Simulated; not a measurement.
# Moving the knobs of a GW run on InSe (GaSe-type monolayer)

Aim: change settings of a G0W0 run on InSe (GaSe-type monolayer) and see what moves.

Main program and level: unnamed code; G0W0 on PBE, plane waves, PAW; PAW set soft_1.

In doubt: GW ran without a cut-off Coulomb interaction for the vacuum (step 4), so the values of those runs are not to be relied on.

## 1. The structure

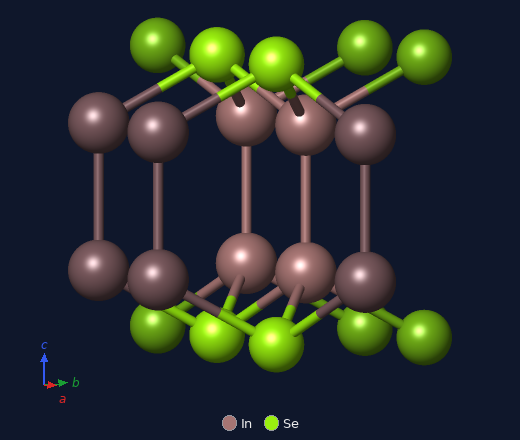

Start, viewed from the side, with the c axis up; indium brown, selenium green. 2×1×1 cells are drawn. Some periodic images of atoms are drawn too.

The cell holds 4 atoms: 2 In and 2 Se. Cell: a = 4.085 Å, b = 4.085 Å, c = 33.900 Å, α = 90.0°, β = 90.0°, γ = 120.0°. Vacuum lies along c.

The structure was relaxed with PBE. The runs that relaxed it are not among those shown. The Coulomb interaction is cut off across the vacuum.

## 2. The base run: 3×3×1 mesh, 596 empty bands, screening to 66 eV, PAW set soft_1 files

Now the one-shot GW correction: screening in the RPA, then the self-energy of the levels asked for. This step takes PAW set soft_1 files.

input.yaml

```yaml
crystal:
  lattice:
    - [4.0850824946, 0.0, 0.0]
    - [-2.0425412473, 3.5377852169, 0.0]
    - [0.0, 0.0, 33.9]
  atoms:
    - { symbol: In, position: [0.3333333333, 0.6666666667, 0.5416640231] }
    - { symbol: In, position: [0.3333333333, 0.6666666667, 0.4583359769] }
    - { symbol: Se, position: [0.6666666667, 0.3333333333, 0.5792476099] }
    - { symbol: Se, position: [0.6666666667, 0.3333333333, 0.4207523901] }
  periodic: [true, true, false]
kpoints:
  mp_grid: { grid: [3, 3, 1] }
hamiltonian:
  xc: pbe
  pseudopotentials: { kind: paw, paw: { folder: soft_1 } }
scf:
  occupations: { method: fixed }
gw:
  n_empty_bands: 596
  ecut_chi: 66.0
  qp_bands: [v2, c2]
  qp_kpoints: band_edges
  screening: { model: contour_deformation }
```

Command:

```sh
$ dft run input.yaml --threads 2 --pin off --max-ram 73728MiB --backend cuda --events-out ev --progress --plain --runs-dir out --devices 1 --max-vram 13GiB
```

Numbers of over 12 decimals in the logs are rounded to 6 here.

Output:

```text
GPUs: using 1 of 1 available (devices: 1).
Engine: dft, x86_64-unknown-linux-gnu
Pseudopotentials: kind: paw
Pseudopotential: In, paw, valence charge 13, recommended cutoff 420 eV (normal), soft_1/In.paw
Pseudopotential: Se, paw, valence charge 16, recommended cutoff 420 eV (normal), soft_1/Se.paw
Functional definition: PBE
  parameter kappa = 0.804
  parameter beta = 0.066725
  exchange = pbe_x(kappa = kappa, mu = beta*pi^2/3)
  correlation = pbe_c(beta = beta)
device memory: the entry about to start is reckoned to put 3.0 GiB on a device that reports 47.8 GiB free (of which the cap on the GPU budget leaves the run 13.0 GiB)
GPU FFT provider: cuFFT
GPU libraries: cuBLAS 13.8.2, cuFFT 12.4.0, cuSOLVER 12.3.4
Crystal: 4 atoms, lattice volume = 489.928 Å³
Basis set: ecut = 420 eV, 9533 PW (Γ)
Bands: 35, of which v1, the nominal top of the filled ones, is band 29 counted from 1 (28 counted from 0)
Symmetry: 12 space group operations
Space group: P-6m2 (ITA 187), of the structure as read, at distance tolerance 7.9e-5 Å
k-points: 3 of 9 (time reversal used)
Non-local potential: In, projectors of the file, l = 0: 2, l = 1: 2, l = 2: 2, l = 3: 1
Non-local potential: Se, projectors of the file, l = 0: 2, l = 1: 2, l = 2: 3, l = 3: 1
PAW form: soft (Blöchl's): semilocal exchange-correlation on the pseudo side does not see the compensation charge
PAW one-centre angular grid: In, 590 points (default); XC on 64 Gauss nodes
PAW one-centre angular grid: Se, 590 points (default); XC on 64 Gauss nodes
Initial density: superposition of atomic densities (neutral atoms: chi_scale 0, normalization atom)
Initial wavefunctions: pseudopotential atomic-orbital guess
GPU buffer pool allocated for 216000 grid points (all kernels)
GPU transforms: local potential and band sums: pruned to the plane-wave sphere, on 27×27×225
Functional: x = pbe(κ = 0.804, μ = 0.219515), c = pbe(β = 0.066725)
SCF iter   1: F=—  HF=-22136.330753 eV  |F-HF|=—  |Δ(HF+E_count)|=         —  Δρ=1.50e-2  dr2=2.28e0  ethr=3.10e-3  ⟨swp⟩=6.3  Hψ=425  notcnv=0  defer=12
preconditioner: auto → Resta (q_TF=auto, 1.912 Å⁻¹)  ε∞=1.6  [insulator: Δε(μ)=1.618 eV  Ē_g=13.507 eV  n_scr=62 (ndim 8)  ℏωp=10.3 eV  f_vac=0.731  ε∞_Penn≈1.6  vacuum switching on, ρ_ref=1.3e-2 e/Å³]
SCF iter   2: F=—  HF=-22135.917874 eV  |F-HF|=—  |Δ(HF+E_count)|=   4.13e-1  Δρ=8.01e-3  dr2=8.59e-1  ethr=3.10e-3  ⟨swp⟩=4.3  Hψ=213  notcnv=0  defer=12
SCF iter   3: F=—  HF=-22135.804662 eV  |F-HF|=—  |Δ(HF+E_count)|=   1.13e-1  Δρ=4.61e-3  dr2=1.54e-1  ethr=1.48e-3  ⟨swp⟩=4.0  Hψ=172  notcnv=0  defer=12
SCF iter   4: F=—  HF=-22135.795711 eV  |F-HF|=—  |Δ(HF+E_count)|=   8.95e-3  Δρ=1.86e-3  dr2=2.10e-2  ethr=2.66e-4  ⟨swp⟩=3.0  Hψ=150  notcnv=0  defer=12
[...]
device memory: the entry about to start is reckoned to put 1.3 GiB on a device that reports 40.2 GiB free (of which the cap on the GPU budget leaves the run 13.0 GiB)
NSCF: frozen V_eff on 1 k-points
SCF converged after 9 iterations
Free energy (F): -22135.795651 eV
Harris-Foulkes:  -22135.795651 eV  (|F-HF|=4.14e-8)
Internal energy: -22135.795651 eV  (E = F + TS)
E sigma→0 (E₀):  -22135.795651 eV
Fermi energy:    -5.932287 eV
--- Per-component energies (eV) ---
  E_band       = -1628.692097
  E_kinetic    = 657.063060
  E_local      = -132211.027232  (includes V_loc(G=0)·N_el)
  E_nonlocal   = -54.388296
  E_hartree    = 65634.521344
  E_xc         = -454.874725
  E_vxc        = -357.788729  (∫ρ·V_xc dr)
  E_paw        = -12679.370222  (= ΣΔE_a)
  E_vpaw       = -931.610699  (= ΣTr[D̂ρ^β])
  E_aug_tail   = -0.000463  (compensation charges beyond the density's cutoff)
  E_ewald      = 56972.280883
  E_smearing   = -0.000000  (= −TS)
  E_closure    = -0.000000  (closes the sum)
  Σ components = -22135.795651   (vs F -22135.795651, Δ=0.00e0)
--- Band table (eV) ---
  k-point 0: bands = [... 25 lower, -6.4299, -6.3559, -6.3559, -5.9323, -4.4725, -3.2585, -1.0114 (-1.0114°), -1.0114 (-1.0114°), ... 2 higher]
  k-point 1: bands = [... 25 lower, -7.5466, -7.2158, -7.0607, -6.2263, -3.4295, -3.4158, -1.4129, -1.1783, ... 2 higher]
  k-point 2: bands = [... 25 lower, -8.5901, -7.5840, -7.1344, -6.9453, -3.2760, -2.9179, -1.8722, -0.8247, ... 2 higher]
  ° read free of the cell's end (the report's vacuum.weakly_bound_levels)
--- G₀W₀: contour deformation, 7 samples at zero and on the imaginary axis and 1 off it, 9 q-points, 596 empty bands' worth ---
  eigenvalues of the whole cell's RPA ε∞ on this k-mesh (on a slab, of 1 + 4πα/V) = 1.2089, 3.9322, 3.9322; static W/v taken at q = 0 is 0.428865
  gw.qp_kpoints: band_edges: 2 of 3 stored k-points solved, in 1 pass; an edge of the gap read off the rows below is read off those points alone
    valence top: of the k-points left out ik 2 came nearest to being solved in a further pass, in band 29 (counted from 1, as in the quasiparticle table): it holds the edge there only if its correction is more favourable than any solved in that band by at least 1.013 eV; those differ by 0.116 eV
    conduction bottom: of the k-points left out ik 2 came nearest to being solved in a further pass, in band 30 (counted from 1, as in the quasiparticle table): it holds the edge there only if its correction is more favourable than any solved in that band by at least 1.144 eV; those differ by 0.053 eV
    ik  band        ε_KS         Σx   Σc(E_QP)       V_xc       Z   E_QP_lin       E_QP  E_QP is
     0    28     -6.3559   -18.1439     2.1965   -15.4994  0.7091    -6.8121    -6.8039  root
     0    29     -5.9323   -14.8120     1.2262   -13.2960  0.7237    -6.2247    -6.2221  root
     0    30     -4.4725    -9.8276    -3.0830   -13.1876  0.7429    -4.1933    -4.1955  root
     0    31     -3.2585    -7.7515    -3.7997   -11.9395  0.7235    -2.8834    -2.8702  root
     1    28     -7.0607   -17.5283     2.3311   -14.7052  0.7009    -7.5643    -7.5526  root
     1    29     -6.2263   -15.3724     1.4640   -13.5031  0.7226    -6.6373    -6.6316  root
     1    30     -3.4295    -6.8599    -3.4681   -10.5525  0.7480    -3.2033    -3.2050  root
     1    31     -3.4158   -10.1999    -3.4215   -14.0410  0.7383    -2.9902    -2.9962  root
```

The job ended after 17 s (1 × NVIDIA H100 80GB HBM3 (shared by 6 runs) with 2 threads of AMD EPYC 7R13 (Zen 3), shared host; peak memory 1.8 GiB; 16 s of CPU time).

This step gave:

```yaml
bands_summed: 625
plane_waves_in_the_screening_matrix: 615
q_points_in_the_mesh: 9
g0w0_gap_on_the_mesh: 2.027 eV
k_of_the_valence_top: 0, 0, 0
k_of_the_conduction_bottom: 0, 0, 0
starting_gap_on_the_mesh: 1.460 eV
z_at_the_valence_top: 0.7237
z_at_the_conduction_bottom: 0.7429
least_direct_g0w0_gap_on_the_computed_points: 2.027 eV
```

The gap on the mesh goes from 1.46 eV to 2.03 eV, a correction of +0.57 eV. Between the two edge states, bare exchange in place of the xc potential would open the gap by 4.88 eV, and correlation takes back 4.31 eV.

## 3. Variant: taller cell

The cell differs from the one that the last finished run ended in (c 33.900 → 45.900 Å).

input.yaml, the sections that differ from step 2:

```yaml
crystal:
  lattice:
    - [4.0850824946, 0.0, 0.0]
    - [-2.0425412473, 3.5377852169, 0.0]
    - [0.0, 0.0, 45.9]
  atoms:
    - { symbol: In, position: [0.3333333333, 0.6666666667, 0.530771468] }
    - { symbol: In, position: [0.3333333333, 0.6666666667, 0.469228532] }
    - { symbol: Se, position: [0.6666666667, 0.3333333333, 0.5585292805] }
    - { symbol: Se, position: [0.6666666667, 0.3333333333, 0.4414707195] }
  periodic: [true, true, false]
gw:
  n_empty_bands: 807
  ecut_chi: 66.0
  qp_bands: [v2, c2]
  qp_kpoints: band_edges
  screening: { model: contour_deformation }
# kpoints, hamiltonian, scf: as in step 2
```

Output:

```text
GPUs: using 1 of 1 available (devices: 1).
[...]
GPU FFT provider: cuFFT
GPU libraries: cuBLAS 13.8.2, cuFFT 12.4.0, cuSOLVER 12.3.4
Crystal: 4 atoms, lattice volume = 663.353 Å³
Basis set: ecut = 420 eV, 12897 PW (Γ)
Bands: 35, of which v1, the nominal top of the filled ones, is band 29 counted from 1 (28 counted from 0)
Symmetry: 12 space group operations
[...]
k-points: 3 of 9 (time reversal used)
[...]
GPU buffer pool allocated for 288000 grid points (all kernels)
[...]
SCF iter   1: F=—  HF=-22136.330020 eV  |F-HF|=—  |Δ(HF+E_count)|=         —  Δρ=1.29e-2  dr2=2.27e0  ethr=3.10e-3  ⟨swp⟩=6.3  Hψ=418  notcnv=0  defer=12
[...]
SCF iter   9: F=-22135.795666 eV  HF=-22135.795666 eV  |F-HF|=5.02e-10  |Δ(HF+E_count)|=   1.32e-7  Δρ=9.43e-7  dr2=7.05e-9  ethr=1.72e-10  ⟨swp⟩=3.0  Hψ=247  notcnv=0
SCF 1 converged in 9 iterations: F = -22135.795666 eV  dr2 = 7.05e-9
[...]
NSCF: frozen V_eff on 3 k-points
[...]
G₀W₀ screening: q 1/3
[... further progress lines ...]
[...]
SCF converged after 9 iterations
Free energy (F): -22135.795666 eV
[...]
Internal energy: -22135.795666 eV  (E = F + TS)
E sigma→0 (E₀):  -22135.795666 eV
Fermi energy:    -5.932258 eV
[...]
--- Band table (eV) ---
  k-point 0: bands = [... 25 lower, -6.4299, -6.3558, -6.3558, -5.9323, -4.4725, -3.2585, -1.0115 (-1.0115°), -1.0115 (-1.0115°), ... 2 higher]
  k-point 1: bands = [... 25 lower, -7.5466, -7.2157, -7.0607, -6.2262, -3.4294, -3.4158, -1.4129, -1.1783, ... 2 higher]
  k-point 2: bands = [... 25 lower, -8.5901, -7.5839, -7.1344, -6.9453, -3.2759, -2.9179, -1.8722, -0.8247, ... 2 higher]
  ° read free of the cell's end (the report's vacuum.weakly_bound_levels)
[...]
0    28     -6.3558   -18.1439     2.1944   -15.4993  0.7091    -6.8142    -6.8059  root
     0    29     -5.9323   -14.8120     1.2269   -13.2960  0.7236    -6.2240    -6.2213  root
     0    30     -4.4725    -9.8278    -3.0840   -13.1878  0.7429    -4.1944    -4.1965  root
     0    31     -3.2585    -7.7515    -3.8013   -11.9396  0.7235    -2.8848    -2.8717  root
     1    28     -7.0607   -17.5282     2.3291   -14.7052  0.7009    -7.5663    -7.5546  root
     1    29     -6.2262   -15.3724     1.4642   -13.5031  0.7226    -6.6370    -6.6313  root
     1    30     -3.4294    -6.8600    -3.4694   -10.5525  0.7480    -3.2046    -3.2063  root
     1    31     -3.4158   -10.2000    -3.4231   -14.0410  0.7383    -2.9919    -2.9978  root
```

The job ended after 19 s (1 × NVIDIA H100 80GB HBM3 (shared by 6 runs) with 2 threads; peak memory 2.2 GiB).

The G0W0 gap on the mesh is 2.025 eV.

Against the base:

```tsv
setting	base	variant
empty bands	596	807
cell height (Å)	33.9	45.9
```

```tsv
quantity	variant	base
starting gap on the mesh	1.460	1.460
G0W0 gap on the mesh	2.025	2.027
least direct G0W0 gap on the computed points	2.025	2.027
Z at the valence top	0.724	0.724
Z at the conduction bottom	0.743	0.743
```

## 4. Variant: repeated sheets, Coulomb interaction not cut

The cell differs from the one that the last finished run ended in (c 45.900 → 17.400 Å).

input.yaml, the sections that differ from step 3:

```yaml
crystal:
  lattice:
    - [4.0850824946, 0.0, 0.0]
    - [-2.0425412473, 3.5377852169, 0.0]
    - [0.0, 0.0, 17.4]
  atoms:
    - { symbol: In, position: [0.3333333333, 0.6666666667, 0.5811730105] }
    - { symbol: In, position: [0.3333333333, 0.6666666667, 0.4188269895] }
    - { symbol: Se, position: [0.6666666667, 0.3333333333, 0.6543962055] }
    - { symbol: Se, position: [0.6666666667, 0.3333333333, 0.3456037945] }
  periodic: [true, true, true]
gw:
  n_empty_bands: 306
  ecut_chi: 66.0
  qp_bands: [v2, c2]
  qp_kpoints: band_edges
  screening: { model: contour_deformation }
# kpoints, hamiltonian, scf: as in step 3
```

Output:

```text
GPUs: using 1 of 1 available (devices: 1).
[...]
GPU FFT provider: cuFFT
GPU libraries: cuBLAS 13.8.2, cuFFT 12.4.0, cuSOLVER 12.3.4
Crystal: 4 atoms, lattice volume = 251.467 Å³
Basis set: ecut = 420 eV, 4895 PW (Γ)
Bands: 35, of which v1, the nominal top of the filled ones, is band 29 counted from 1 (28 counted from 0)
Symmetry: 12 space group operations
[...]
k-points: 3 of 9 (time reversal used)
[...]
GPU buffer pool allocated for 108000 grid points (all kernels)
[...]
SCF iter   1: F=—  HF=-22136.330995 eV  |F-HF|=—  |Δ(HF+E_count)|=         —  Δρ=2.10e-2  dr2=2.29e0  ethr=3.10e-3  ⟨swp⟩=5.0  Hψ=386  notcnv=0  defer=12
[...]
SCF iter   9: F=-22135.795746 eV  HF=-22135.795746 eV  |F-HF|=1.03e-9  |Δ(HF+E_count)|=   2.25e-7  Δρ=1.18e-6  dr2=4.29e-9  ethr=1.72e-10  ⟨swp⟩=11.0  Hψ=392  notcnv=0
SCF 1 converged in 9 iterations: F = -22135.795746 eV  dr2 = 4.29e-9
[...]
G₀W₀ screening: q 1/3
[... further progress lines ...]
[...]
SCF converged after 9 iterations
Free energy (F): -22135.795746 eV
[...]
Internal energy: -22135.795746 eV  (E = F + TS)
E sigma→0 (E₀):  -22135.795746 eV
Fermi energy:    -0.187182 eV
[...]
--- Band table (eV) ---
  k-point 0: bands = [... 25 lower, -0.6848, -0.6107, -0.6107, -0.1872, 1.2728, 2.4865, 4.7337, 4.7337, ... 2 higher]
  k-point 1: bands = [... 25 lower, -1.8014, -1.4706, -1.3156, -0.4811, 2.3156, 2.3294, 4.3326, 4.5666, ... 2 higher]
  k-point 2: bands = [... 25 lower, -2.8450, -1.8388, -1.3892, -1.2001, 2.4692, 2.8272, 3.8729, 4.9205, ... 2 higher]
[...]
0    28     -0.6107   -18.1808     2.2907   -15.4993  0.7119    -1.0071    -1.0014  root
     0    29     -0.1872   -15.1648     1.4537   -13.2954  0.7260    -0.6082    -0.6028  root
     0    30      1.2728    -9.5736    -3.2212   -13.1896  0.7456     1.6718     1.6676  root
     0    31      2.4865    -7.7150    -3.8448   -11.9386  0.7253     2.8475     2.8652  root
     1    28     -1.3156   -17.5778     2.4283   -14.7052  0.7035    -1.7685    -1.7597  root
     1    29     -0.4811   -15.5913     1.6360   -13.5031  0.7251    -0.9400    -0.9332  root
     1    30      2.3156    -6.8003    -3.5318   -10.5518  0.7509     2.5369     2.5353  root
     1    31      2.3294   -10.0386    -3.5194   -14.0413  0.7410     2.8200     2.8126  root
```

Wall time 7.9 s (1 × NVIDIA H100 80GB HBM3 (shared by 6 runs) with 2 threads); peak memory 1.2 GiB; 7.8 s of CPU time.

Against the base:

```tsv
setting	base	variant
empty bands	596	306
cell height (Å)	33.9	17.4
Coulomb cut-off	across the vacuum	none
```

```tsv
quantity	variant	base
starting gap on the mesh	1.460	1.460
G0W0 gap on the mesh	2.270	2.027
least direct G0W0 gap on the computed points	2.270	2.027
Z at the valence top	0.726	0.724
Z at the conduction bottom	0.746	0.743
```

## 5. Outcome

- base: 2.03 eV, 17 s
- taller cell: 2.02 eV, 19 s
- repeated sheets, Coulomb interaction not cut: 2.27 eV, 7.9 s

Taller cell: the gap moves by −0.002 eV. The variant differs from the base in empty bands and cell height together, so the change can't be laid to one of them. Repeated sheets, Coulomb interaction not cut: the gap moves by +0.24 eV and the time by a factor of 0.48; such settings are too crude to quote. The variant differs from the base in empty bands, cell height and Coulomb cut-off together, so the change can't be laid to one of them. All runs here use a coarse mesh and modest cutoffs; they test settings and are not final values. The mesh in the plane is coarse for a sheet; gap and any exciton binding can still move on denser ones. The many-body steps are scalar-relativistic: spin-orbit coupling is not in them.

[Paths, hosts, dates, memory and timing lines, banners, echoed tables and standing remarks are left out of the program output.]

[Logs are printed without paths, hosts, clocks, repeated set-up lines and the standing remarks that a program may print on its own settings, such as how far it seeks lower states.]

[Runs of the session that timed out or met a known fault of the program may be left out.]

[Cells called generated may have been cut or substituted from an entry of the Crystallography Open Database or the Materials Project.]

[Hosts, paths, dates, database ids (printed as entryN), source tags and the programs' standing remarks are cut or masked in the printed files.]
